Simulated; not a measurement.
**Abstraction of F: C3H4AlF + SnH3 → C3H4Al + SnH3F**

Species: C3H4AlF `C#[C][Al]([CH3])[F]`, singlet; SnH3 `[SnH3]`, doublet; C3H4Al `C#[C][Al][CH3]`, doublet; SnH3F `[F][SnH3]`, singlet. A radical takes F: the energy is the difference in strength between the Al–F bond broken and the Sn–F bond made.

Shapes, held fixed at every level: PBE0-D4/def2-TZVP. Programs: an electronic-structure code. Electronic energies: no zero-point or thermal term.

| level | kind | ΔE (kJ/mol) | less CCSD(T)/def2-TZVPP | core time (sum over the molecules) |
| --- | --- | --- | --- | --- |
| HF/def2-TZVPP | Hartree–Fock | +174.9 | -6.1 | – |
| B3LYP-D4/def2-TZVPP | global hybrid | +173.3 | -7.7 | 35 s |
| BHLYP-D4/def2-TZVPP | global hybrid | +179.6 | -1.4 | 28 s |
| wB97M-V/def2-TZVPP | range-separated hybrid | +186.3 | +5.3 | 81 s |
| CCSD(T)/def2-SVP | coupled cluster or CI | +188.1 | +7.1 | 37 s |
| CCSD/def2-TZVPP | coupled cluster or CI | +183.8 | +2.8 | – |
| CCSD(T)/def2-TZVPP | coupled cluster or CI | +181.0 | 0.0 | 2.5 min |

The highest level, CCSD(T)/def2-TZVPP, gives ΔE = +181.0 kJ/mol; the levels span +173.3 to +188.1. The column of differences is taken from that level and isn't an error. No measured value is set beside it here. Open shells run unrestricted unless RO is named. For atoms past krypton def2 sets carry core potentials with scalar relativity. Correlated rows may include outer-core shells of Sn, which these sets cover unevenly. Core time is wall time times threads, on shared x86 and Arm servers, and rough.

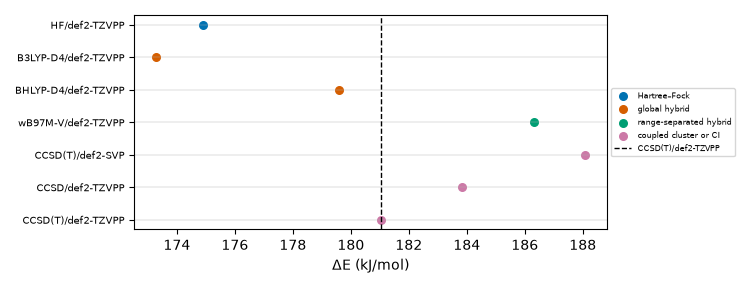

The values of the table, level by level.

Timing: 23 timed runs behind this (inputs of 4 to 9 atoms) took 0.75 s to 3.5 min of wall time each (median 4.7 s), on 2 threads (processor not recorded), plus one NVIDIA H100 GPU for one of the runs. For example: BHLYP-D4/def2-TZVPP single point (4 runs, 4 to 9 atoms), 1 to 8.5 s each on 2 threads; PBE0-D4/def2-TZVP vibrational analysis (3 runs, 4 to 8 atoms), 16 s to 3.5 min each on 2 threads. Each time covers all that its run computed. Some GPUs were shared with other jobs. The program was a development build.
